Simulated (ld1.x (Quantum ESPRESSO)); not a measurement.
Pt: pseudopotential generation

Platinum (Pt, Z = 78), core [Kr] 4d10 4f14, reference valence 5s2 5p6 5d10 6s0 6p0, valence charge 18. Level asked for: PAW potential, PBE, scalar-relativistic, made with ld1.x (Quantum ESPRESSO) 7.5.

## Input
```
 &input
   title='Pt', zed=78., rel=1, dft='PBE', iswitch=3,
   config='[Xe] 4f14 5d10 6s0 6p0',
   nld=3, rlderiv=2.75, eminld=-9.0, emaxld=5.0, deld=0.04
 /
 &inputp
   pseudotype=3, lpaw=.true., tm=.true., lloc=-1, rcloc=1.80,
   nlcc=.true., new_core_ps=.true.,
   which_augfun='PSQ', rmatch_augfun=1.30,
   file_pseudopw='Pt.UPF', file_wfcaegen='ae.wfc', file_wfcncgen='nc.wfc', file_beta='beta', file_chi='chi', file_wfcusgen='us.wfc'
 /
6
5S  1  0   2.00   0.00  1.60  1.80  0.0
6S  2  0   0.00   0.00  1.60  1.80  0.0
5P  2  1   6.00   0.00  1.45  1.75  0.0
6P  3  1   0.00   0.00  1.45  1.75  0.0
5D  3  2  10.00   0.00  2.00  2.55  0.0
5D  3  2   0.00   3.60  2.00  2.55  0.0
 &test
   configts(1)='5s2 5p6 5d10 6s0 6p0'
 /
```

Command:
```bash
ld1.x < Pt.in > Pt.out
```

## Output
```
     Program LD1 v.7.5
     --------------------------- All-electron run ----------------------------

     Pt
     scalar relativistic calculation

     atomic number is 78.00
     dft =PBE   lsd =0 sic =0 latt =0  beta=0.20 tr2=1.0E-14
     Exchange-correlation= PBE
                           (   1   4   3   4   0   0   0)
     mesh =1277 r(mesh) =  98.81913 a.u. xmin = -7.00 dx = 0.01250
     1 Ry =  13.60569312 eV, c = 137.03599908

     n l     nl                  e(Ry)          e(Ha)          e(eV)
     1 0     1S 1( 2.00)     -5765.0020     -2882.5010    -78436.8481
     2 0     2S 1( 2.00)     -1012.5869      -506.2935    -13776.9470
     2 1     2P 1( 6.00)      -877.3940      -438.6970    -11937.5538
     3 0     3S 1( 2.00)      -237.7099      -118.8550     -3234.2083
     3 1     3P 1( 6.00)      -198.3477       -99.1738     -2698.6579
     4 0     4S 1( 2.00)       -50.9379       -25.4690      -693.0455
     4 1     4P 1( 6.00)       -38.0322       -19.0161      -517.4539
     3 2     3D 1(10.00)      -155.7049       -77.8524     -2118.4729
     5 0     5S 1( 2.00)        -7.3058        -3.6529       -99.3999
     5 1     5P 1( 6.00)        -3.9493        -1.9747       -53.7332
     4 2     4D 1(10.00)       -22.3692       -11.1846      -304.3481
     4 3     4F 1(14.00)        -4.9681        -2.4840       -67.5942
     5 2     5D 1(10.00)        -0.3279        -0.1639        -4.4612
     6 0     6S 1( 0.00)        -0.3594        -0.1797        -4.8897
     6 1     6P 1( 0.00)        -0.0408        -0.0204        -0.5553

     final scf error:  5.7E-15 reached in  35 iterations

     Etot =  -36827.042042 Ry,  -18413.521021 Ha, -501057.432658 eV

     Ekin =   41083.230702 Ry,   20541.615351 Ha,  558965.829427 eV
     Encl =  -91540.441058 Ry,  -45770.220529 Ha,-1245471.149373 eV
     Eh   =   14338.805890 Ry,    7169.402945 Ha,  195089.392686 eV
     Exc  =    -708.637576 Ry,    -354.318788 Ha,   -9641.505398 eV

     normalization and overlap integrals

     s(1S/1S) =  1.000000  <r> =   0.0171  <r2> =    0.0004  r(max) =   0.0106
     s(2S/2S) =  1.000000  <r> =   0.0723  <r2> =    0.0062  r(max) =   0.0612
     s(2P/2P) =  1.000000  <r> =   0.0652  <r2> =    0.0052  r(max) =   0.0507
     s(3S/3S) =  1.000000  <r> =   0.1871  <r2> =    0.0400  r(max) =   0.1726
     s(3P/3P) =  1.000000  <r> =   0.1882  <r2> =    0.0411  r(max) =   0.1726
     s(4S/4S) =  1.000000  <r> =   0.4150  <r2> =    0.1944  r(max) =   0.3890
     s(4P/4P) =  1.000000  <r> =   0.4419  <r2> =    0.2219  r(max) =   0.4089
     s(3D/3D) =  1.000000  <r> =   0.1704  <r2> =    0.0340  r(max) =   0.1396
     s(5S/5S) =  1.000000  <r> =   0.9537  <r2> =    1.0213  r(max) =   0.8657
     s(5P/5P) =  1.000000  <r> =   1.1084  <r2> =    1.3927  r(max) =   0.9810
     s(4D/4D) =  1.000000  <r> =   0.4682  <r2> =    0.2534  r(max) =   0.4193
     s(4F/4F) =  1.000000  <r> =   0.5163  <r2> =    0.3250  r(max) =   0.3842
     s(5D/5D) =  1.000000  <r> =   1.7721  <r2> =    3.8972  r(max) =   1.2754
     s(6S/6S) =  1.000000  <r> =   3.0454  <r2> =   10.7676  r(max) =   2.4432
     s(6P/6P) =  1.000000  <r> =   5.6035  <r2> =   38.6714  r(max) =   4.0281

     ------------------------ End of All-electron run ------------------------

     --------------------- Generating PAW atomic setup --------------------

      Generating local potential from pseudized AE potential:
      Matching radius rcloc =   1.8000

      Local pseudo, rcloc= 1.810 Estimated cut-off energy=     7.81 Ry

      Computing core charge for nlcc:

       r > 0.75 : true rho core
      Core charge pseudized with two Bessel functions
      Integrated core pseudo-charge :  31.54
      Wfc-us  5S rcutus= 1.810  Estimated cut-off energy=    17.69 Ry
      Wfc-us  6S rcutus= 1.810  Estimated cut-off energy=    35.85 Ry
      Wfc-us  5P rcutus= 1.765  Estimated cut-off energy=    27.58 Ry
      Wfc-us  6P rcutus= 1.765  Estimated cut-off energy=    50.67 Ry
      Wfc-us  5D rcutus= 2.568  Estimated cut-off energy=    17.87 Ry
      Wfc-us  5D rcutus= 2.568  Estimated cut-off energy=    17.92 Ry

     Required augmentation: PSQ   radius:    1.300000

     Q pseudized with Bessel functions
     Expected ecutrho=     235.4271 due to l1=  1   l2=  2

 %%%%%%%%%%%%%%%%%%%%%%%%%%%%%%%%%%%%%%%%%%%%%%%%%%%%%%%%%%%%%%%%%%%%%%%%%%%%%%
     Error in routine new_paw_hamiltonian (1):
     negative rho
 %%%%%%%%%%%%%%%%%%%%%%%%%%%%%%%%%%%%%%%%%%%%%%%%%%%%%%%%%%%%%%%%%%%%%%%%%%%%%%

     stopping ...
```

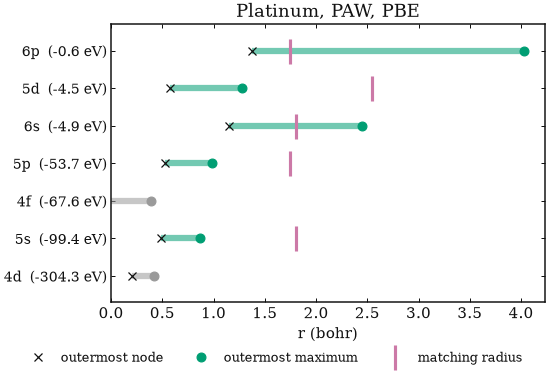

Outer shells of the all-electron reference atom: each bar runs from the outermost node (or the nucleus) to the outermost maximum of u(r); the tick is the radius chosen for the pseudo-wave. Shells without a tick have no pseudo-wave of their own. Levels, nodes and maxima are from ld1.x, scalar-relativistic.

- Radii against the shells: 5s: 1.80 bohr, outside the maximum; 5p: 1.75 bohr, outside the maximum; 6s: 1.80 bohr, between node and maximum; 5d: 2.55 bohr, outside the maximum; 6p: 1.75 bohr, between node and maximum.

## Outcome

| quantity | value |
| --- | --- |
| outcome | ended with an error |
| hardware | 1 CPU thread, shared host |

## What went wrong

The generator stopped with the message “new_paw_hamiltonian: negative rho”. In words: the spherical valence density built from the smooth waves and the augmentation charge turned negative at some radius.

The run behind this lasted 0.21 s of wall time on one thread (processor not recorded).
